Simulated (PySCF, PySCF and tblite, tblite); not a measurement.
# C₃H₁₁AsBN: a scan of pyramidal angle, part 4 of 4

PySCF and tblite. Atoms count from 0. The steps go on from the part before.

## 17. Couplings, coordinate held at -41.8: B3LYP/pcseg-1+pcJ-1

The job: settings as JSON, then the geometry in Å.

```
{"job": {"kind": "j", "xc": "B3LYP", "basis": {"default": "pcseg-1", "H": "pcJ-1", "B": "pcJ-1", "N": "pcJ-1"}, "nuclei": ["H", "B", "N"], "every": 2, "pop": false}, "charge": 0, "multiplicity": 1}
C      2.407918    -0.951243     0.107595
C      1.103378    -0.316364     0.573984
C      0.141058    -0.041588    -0.587402
B     -1.259556     0.549080    -0.113252
N     -1.688347     1.760603    -0.634180
As    -2.544641    -0.566891     0.930100
H      3.068995    -1.137218     0.951635
H      2.213871    -1.899507    -0.389887
H      2.923419    -0.296337    -0.592774
H      0.616398    -0.984005     1.292840
H      1.323632     0.621740     1.090778
H      0.641037     0.617331    -1.303940
H     -0.032444    -0.991644    -1.107780
H     -2.571650     2.188713    -0.401151
H     -1.163240     2.303180    -1.302058
H     -3.394728     0.382496     1.725251
H     -1.811334    -1.215272     2.061979
```

Output:

```text
coarse grid: 60368 points
cycle   1  E = -2436.1908139761  dE = -3.929e-01  |g| = 5.295e-01  |ddm| = 3.387e+00
cycle   2  E = -2436.1511849800  dE =  3.963e-02  |g| = 6.729e-01  |ddm| = 1.133e+00
cycle   3  E = -2436.2636691794  dE = -1.125e-01  |g| = 6.040e-02  |ddm| = 6.360e-01
cycle   4  E = -2436.2644144232  dE = -7.452e-04  |g| = 3.464e-02  |ddm| = 9.532e-02
cycle   5  E = -2436.2646831210  dE = -2.687e-04  |g| = 7.893e-03  |ddm| = 3.194e-02
cycle   6  E = -2436.2646994147  dE = -1.629e-05  |g| = 2.133e-03  |ddm| = 1.099e-02
cycle   7  E = -2436.2647004910  dE = -1.076e-06  |g| = 5.213e-04  |ddm| = 2.767e-03
final grid: 127992 points
cycle   8  E = -2436.2647310494  dE = -7.722e-08  |g| = 6.119e-04  |ddm| = 3.079e-03
cycle   9  E = -2436.2647309704  dE =  7.904e-08  |g| = 8.323e-04  |ddm| = 1.302e-03
cycle  10  E = -2436.2647311446  dE = -1.742e-07  |g| = 6.982e-05  |ddm| = 7.358e-04
cycle  11  E = -2436.2647311457  dE = -1.148e-09  |g| = 1.104e-05  |ddm| = 6.202e-05
cycle  12  E = -2436.2647311458  dE = -2.274e-11  |g| = 4.200e-06  |ddm| = 1.292e-05
converged SCF energy = -2436.2647311458

Indirect spin-spin couplings (Hz)
  i      j    bonds     total        FC       PSO       DSO        SD
  3 B    4 N    1    -29.815   -32.467     3.152    -0.131    -0.369
  3 B    6 H    4      1.435     1.429     0.201    -0.202     0.007
  3 B    8 H    4     -0.166    -0.246     0.162    -0.103     0.021
  3 B    9 H    3      2.978     2.841    -0.276     0.419    -0.005
  3 B   10 H    3      1.808     1.532    -0.097     0.367     0.005
  3 B   11 H    2     -3.722    -3.664    -0.228     0.133     0.036
  3 B   12 H    2     -5.578    -5.883    -0.131     0.295     0.142
  3 B   13 H    2     -0.618     0.215    -0.121    -0.601    -0.111
  3 B   14 H    2      2.058     3.084    -0.196    -0.665    -0.165
  3 B   15 H    2     -2.404    -1.534    -0.301    -0.571     0.002
  3 B   16 H    2     -0.462     0.442    -0.316    -0.610     0.023
  4 N   11 H    3     -3.993    -4.043     0.085    -0.067     0.032
  4 N   12 H    3     -2.148    -2.194    -0.039     0.076     0.009
  4 N   13 H    1    -83.942   -80.548    -2.727    -0.301    -0.367
  4 N   14 H    1    -86.718   -83.405    -2.638    -0.287    -0.388
  4 N   15 H    3     -1.441    -1.496     0.046    -0.014     0.022
  4 N   16 H    3     -3.912    -4.155    -0.006     0.257    -0.007
  6 H    7 H    2    -13.600   -13.100     2.197    -2.697         -
  6 H    8 H    2    -13.639   -13.128     2.201    -2.712         -
  6 H    9 H    3      3.690     3.666     0.326    -0.302         -
  6 H   10 H    3      3.437     3.499     0.349    -0.411         -
  6 H   11 H    4     -0.610    -0.185     0.994    -1.419         -
  6 H   12 H    4     -0.295     0.077     1.003    -1.375         -
  6 H   15 H    6     -0.467     0.154     0.357    -0.978         -
  6 H   16 H    6      0.349    -0.020     0.127     0.241         -
  7 H    8 H    2    -13.200   -12.719     2.137    -2.618         -
  7 H    9 H    3      4.293     4.241     0.353    -0.301         -
  7 H   10 H    3     14.055    14.940     1.898    -2.783         -
  7 H   11 H    4     -0.312    -0.215     0.293    -0.391         -
  7 H   12 H    4      0.266    -0.311    -1.012     1.588         -
  7 H   15 H    6     -0.913     0.001     0.375    -1.290         -
  7 H   16 H    6      0.320    -0.009     0.047     0.282         -
  8 H    9 H    3     14.539    15.366     1.880    -2.707         -
  8 H   10 H    3      4.131     4.194     0.380    -0.442         -
  8 H   11 H    4      0.211    -0.252    -0.971     1.434         -
  8 H   12 H    4     -0.296    -0.258     0.276    -0.315         -
  8 H   15 H    6     -0.517     0.147     0.449    -1.113         -
  9 H   10 H    2    -13.087   -12.990     1.704    -1.800         -
  9 H   11 H    3     13.620    14.338     1.777    -2.495         -
  9 H   12 H    3      3.967     3.695     0.221     0.051         -
  9 H   13 H    5     -0.242    -0.014     0.902    -1.130         -
  9 H   14 H    5     -0.153     0.002     0.902    -1.058         -
  9 H   15 H    5     -1.475    -0.057     0.051    -1.470         -
  9 H   16 H    5      1.913    -0.165    -1.432     3.510         -
 10 H   11 H    3      4.454     4.397     0.210    -0.153         -
 10 H   12 H    3     15.047    15.777     1.804    -2.534         -
 10 H   14 H    5      0.181     0.062     0.045     0.075         -
 10 H   15 H    5     -0.541     0.031     0.163    -0.735         -
 10 H   16 H    5      0.534    -0.014    -0.019     0.568         -
 11 H   12 H    2    -14.226   -14.225     1.622    -1.622         -
 11 H   13 H    4      0.522     0.414     1.825    -1.717         -
 11 H   15 H    4      1.603     2.657     0.739    -1.793         -
 11 H   16 H    4     -1.143    -0.574     0.775    -1.344         -
 12 H   14 H    4     -0.872    -0.796     0.718    -0.795         -
 12 H   15 H    4     -0.757     1.379     0.585    -2.721         -
 12 H   16 H    4      0.271     0.423     0.020    -0.171         -
 13 H   14 H    2     -2.341    -3.505     6.142    -4.979         -
 13 H   15 H    4      0.457    -0.511    -0.864     1.832         -
 13 H   16 H    4     -2.676    -0.549     0.570    -2.697         -
 14 H   15 H    4     -0.762    -0.574     1.339    -1.527         -
 14 H   16 H    4      0.436     1.576     1.127    -2.267         -
 15 H   16 H    2     -5.645    -3.677     0.760    -2.727         -
```

Wall time 86 s (1 thread of Intel Xeon Platinum 8259CL at 2.50GHz, shared host); peak memory 1.1 GiB.

In short: HOMO -6.14 eV, LUMO 0.10 eV; dipole 2.33 D.

## 18. Couplings, coordinate held at 41.9: B3LYP/pcseg-1+pcJ-1

The job: settings as JSON, then the geometry in Å.

```
{"job": {"kind": "j", "xc": "B3LYP", "basis": {"default": "pcseg-1", "H": "pcJ-1", "B": "pcJ-1", "N": "pcJ-1"}, "nuclei": ["H", "B", "N"], "every": 2, "pop": false}, "charge": 0, "multiplicity": 1}
C      2.419974    -0.958204     0.109165
C      1.121479    -0.318253     0.584822
C      0.152429    -0.026639    -0.566079
B     -1.223061     0.594211    -0.056192
N     -1.729865     1.718885    -0.689601
As    -2.059650    -0.017071     1.650705
H      3.086156    -1.147055     0.948573
H      2.219326    -1.905630    -0.387737
H      2.932529    -0.305367    -0.595399
H      0.633886    -0.987492     1.304559
H      1.347133     0.615314     1.108685
H      0.654616     0.624864    -1.288681
H     -0.041458    -0.968798    -1.091481
H     -2.588602     2.172779    -0.417005
H     -1.274946     2.185231    -1.458723
H     -3.532083     0.267628     1.540794
H     -2.105446    -1.513837     1.630134
```

Output:

```text
coarse grid: 60368 points
cycle   1  E = -2436.1906179141  dE = -3.881e-01  |g| = 5.296e-01  |ddm| = 3.380e+00
cycle   2  E = -2436.1504733529  dE =  4.014e-02  |g| = 6.742e-01  |ddm| = 1.138e+00
cycle   3  E = -2436.2635069427  dE = -1.130e-01  |g| = 5.944e-02  |ddm| = 6.367e-01
cycle   4  E = -2436.2642176613  dE = -7.107e-04  |g| = 3.430e-02  |ddm| = 9.128e-02
cycle   5  E = -2436.2644800334  dE = -2.624e-04  |g| = 7.961e-03  |ddm| = 3.150e-02
cycle   6  E = -2436.2644962961  dE = -1.626e-05  |g| = 2.140e-03  |ddm| = 1.055e-02
cycle   7  E = -2436.2644973711  dE = -1.075e-06  |g| = 5.020e-04  |ddm| = 2.578e-03
final grid: 127992 points
cycle   8  E = -2436.2645180549  dE = -6.908e-08  |g| = 5.892e-04  |ddm| = 2.873e-03
cycle   9  E = -2436.2645179786  dE =  7.629e-08  |g| = 8.147e-04  |ddm| = 1.146e-03
cycle  10  E = -2436.2645181406  dE = -1.620e-07  |g| = 7.562e-05  |ddm| = 6.699e-04
cycle  11  E = -2436.2645181419  dE = -1.276e-09  |g| = 1.110e-05  |ddm| = 5.929e-05
cycle  12  E = -2436.2645181419  dE = -2.819e-11  |g| = 3.478e-06  |ddm| = 1.345e-05
converged SCF energy = -2436.2645181419

Indirect spin-spin couplings (Hz)
  i      j    bonds     total        FC       PSO       DSO        SD
  3 B    4 N    1    -29.666   -32.323     3.157    -0.131    -0.369
  3 B    6 H    4      1.413     1.420     0.201    -0.215     0.007
  3 B    9 H    3      3.109     3.007    -0.290     0.396    -0.004
  3 B   10 H    3      1.876     1.604    -0.119     0.391    -0.000
  3 B   11 H    2     -3.908    -3.859    -0.222     0.134     0.039
  3 B   12 H    2     -5.598    -5.947    -0.075     0.260     0.164
  3 B   13 H    2     -0.666     0.171    -0.130    -0.597    -0.109
  3 B   14 H    2      2.006     3.036    -0.196    -0.668    -0.165
  3 B   15 H    2     -1.712    -0.835    -0.304    -0.576     0.003
  3 B   16 H    2     -0.349     0.531    -0.329    -0.574     0.023
  4 N    6 H    5     -0.154    -0.174    -0.060     0.079     0.001
  4 N   11 H    3     -3.775    -3.827     0.084    -0.064     0.032
  4 N   12 H    3     -1.339    -1.381    -0.022     0.063     0.001
  4 N   13 H    1    -84.071   -80.674    -2.730    -0.301    -0.367
  4 N   14 H    1    -86.579   -83.264    -2.640    -0.287    -0.388
  4 N   15 H    3     -1.618    -1.672     0.047    -0.016     0.022
  4 N   16 H    3     -3.695    -3.933    -0.005     0.250    -0.006
  6 H    7 H    2    -13.586   -13.095     2.196    -2.688         -
  6 H    8 H    2    -13.636   -13.134     2.202    -2.704         -
  6 H    9 H    3      3.643     3.546     0.312    -0.215         -
  6 H   10 H    3      3.597     3.600     0.332    -0.336         -
  6 H   11 H    4     -0.615    -0.197     0.989    -1.407         -
  6 H   12 H    4     -0.364     0.026     1.010    -1.399         -
  6 H   15 H    6     -0.981     0.022     0.421    -1.424         -
  7 H    8 H    2    -13.277   -12.805     2.134    -2.606         -
  7 H    9 H    3      4.395     4.276     0.336    -0.217         -
  7 H   10 H    3     14.249    15.092     1.889    -2.732         -
  7 H   11 H    4     -0.311    -0.215     0.290    -0.386         -
  7 H   12 H    4      0.238    -0.289    -0.976     1.504         -
  7 H   13 H    6     -0.151     0.022     0.800    -0.974         -
  7 H   15 H    6     -0.979    -0.035     0.366    -1.309         -
  7 H   16 H    6      0.388     0.057    -0.019     0.350         -
  8 H    9 H    3     14.369    15.134     1.867    -2.632         -
  8 H   10 H    3      4.072     4.092     0.383    -0.402         -
  8 H   11 H    4      0.226    -0.244    -0.981     1.451         -
  8 H   12 H    4     -0.303    -0.242     0.284    -0.344         -
  8 H   15 H    6     -0.346     0.536     0.479    -1.362         -
  9 H   10 H    2    -13.017   -13.132     1.655    -1.540         -
  9 H   11 H    3     13.945    14.608     1.767    -2.430         -
  9 H   12 H    3      4.211     3.915     0.213     0.083         -
  9 H   13 H    5     -0.400    -0.034     0.916    -1.282         -
  9 H   14 H    5     -0.171     0.012     0.940    -1.124         -
  9 H   15 H    5     -2.006     0.893     0.267    -3.166         -
  9 H   16 H    5      1.255    -0.021    -1.027     2.303         -
 10 H   11 H    3      4.357     4.257     0.214    -0.113         -
 10 H   12 H    3     15.026    15.746     1.803    -2.524         -
 10 H   14 H    5      0.158     0.065     0.219    -0.126         -
 10 H   15 H    5     -2.060    -0.129     0.403    -2.334         -
 10 H   16 H    5     -0.441     0.148     0.323    -0.912         -
 11 H   12 H    2    -15.316   -15.291     1.624    -1.648         -
 11 H   13 H    4      0.395     0.293     1.813    -1.710         -
 11 H   15 H    4     -0.676     0.414     0.747    -1.838         -
 11 H   16 H    4     -0.779    -0.201     0.770    -1.348         -
 12 H   13 H    4     -0.658    -0.580     1.564    -1.642         -
 12 H   14 H    4     -0.912    -0.861     0.573    -0.623         -
 12 H   15 H    4     -0.872     0.356     0.420    -1.647         -
 12 H   16 H    4      0.829     0.230    -0.288     0.887         -
 13 H   14 H    2     -2.215    -3.376     6.155    -4.994         -
 13 H   15 H    4      0.470    -0.533    -0.891     1.894         -
 13 H   16 H    4     -2.674    -0.607     0.564    -2.631         -
 14 H   15 H    4     -0.697    -0.521     1.343    -1.520         -
 14 H   16 H    4      0.219     1.323     1.128    -2.233         -
 15 H   16 H    2     -5.088    -3.041     0.772    -2.819         -
```

Wall time 93 s (1 thread of Intel Xeon Platinum 8259CL at 2.50GHz, shared host); peak memory 1 GiB.

In short: HOMO -6.11 eV, LUMO 0.09 eV; dipole 2.32 D.

## 19. The scan in numbers

The job: settings as JSON, then the geometry in Å.

```
{"job": {"smiles": "CCCB(N)[AsH2]", "charge": 0, "mult": 1, "motion": "pyramidal angle", "what": "arsenic", "atoms": [5], "drives": [{"terms": [["t", [16, 3, 15, 5], 0.3333333333333333], ["t", [3, 15, 16, 5], 0.3333333333333333], ["t", [15, 16, 3, 5], 0.3333333333333333]], "values": [-1.3, -1, -0.7, -0.35, 0, 0.35, 0.7, 1, 1.3], "scaled": true}], "study": "scan", "seed": 812, "jobs": [{"kind": "nmr", "xc": "PBE0", "basis": "pcSseg-1", "every": 1}, {"kind": "j", "xc": "B3LYP", "basis": {"default": "pcseg-1", "H": "pcJ-1", "B": "pcJ-1", "N": "pcJ-1"}, "nuclei": ["H", "B", "N"], "every": 2}], "xc": "PBE0", "basis": "pcSseg-1", "kind": "scan"}, "charge": 0, "multiplicity": 1}
C      2.429287    -0.971440     0.092514
C      1.158116    -0.319165     0.621641
C      0.152382    -0.006195    -0.490448
B     -1.196015     0.641269     0.055198
N     -1.779185     1.669230    -0.663406
As    -2.023070     0.018806     1.807129
H      3.121726    -1.182933     0.904707
H      2.196397    -1.907390    -0.411726
H      2.926904    -0.315158    -0.619395
H      0.686864    -0.988258     1.352254
H      1.416951     0.606741     1.143878
H      0.639930     0.629750    -1.236401
H     -0.086303    -0.944991    -1.003513
H     -2.634888     2.127233    -0.388121
H     -1.399555     2.045038    -1.518859
H     -3.437120     0.308641     1.364525
H     -2.179420    -1.399147     1.329983
```

Output:

```text
coordinate    xTB      DFT (kcal/mol)
   -61.10    4.844    5.971
   -53.40    0.546    0.471
   -41.80    5.999    3.058
   -23.70   22.288   14.841
     0.00   34.472   23.105
    23.80   22.056   14.877
    41.90    5.506    2.852
    53.40    0.000    0.000
    61.10    4.866    5.895
```

Hardware: 1 thread of Intel Xeon Platinum 8259CL at 2.50GHz, shared host.

Shieldings (ppm) of atoms that vary much, hydrogens weighed ten times:

```csv
coordinate (°),DFT energy (kcal/mol),As5,N4,H15,H16,H13
-61.1,5.97,1975,146.1,30.48,30.20,27.32
-53.4,0.47,1897,144.5,30.02,29.39,27.35
-41.8,3.06,1823,153.8,29.08,28.71,27.69
-23.7,14.84,1808,168.2,28.35,28.29,28.28
0.0,23.11,1855,178.7,28.55,28.57,28.74
23.8,14.88,1803,167.7,28.40,28.33,28.31
41.9,2.85,1810,153.5,29.08,28.79,27.65
53.4,0.00,1890,146.8,29.88,29.55,27.38
61.1,5.89,1999,145.8,30.28,30.26,27.34
```

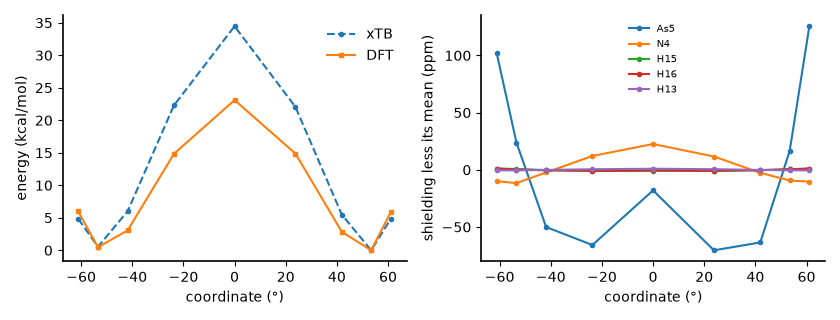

Energy and shieldings along the coordinate.

Couplings (Hz) that vary most among those listed at every point:

```csv
coordinate (°),H15–H16,B3–H16,B3–H15,H14–H16,N4–H14,N4–H15
-61.1,-23.1,-9.7,-7.2,-1.4,-84.6,-4.8
-41.8,-5.6,-0.5,-2.4,0.4,-86.7,-1.4
0.0,15.9,19.7,12.4,6.2,-90.4,0.8
41.9,-5.1,-0.3,-1.7,0.2,-86.6,-1.6
61.1,-23.5,-10.4,-7.6,-1.3,-84.6,-4.5
```

## 20. What came out

What follows sums up all 4 parts.

| quantity | value |
| --- | --- |
| energy range along the scan | DFT 23.11, xTB 34.47 kcal/mol |
| range of σ(As5) | 1803 to 1999 ppm |

In words: The coupling H15–H16 swings from -23.5 to 15.9 Hz along the coordinate. The DFT energy changes by 23.11 kcal/mol over the points computed, against kT of 0.59 kcal/mol at 298 K.
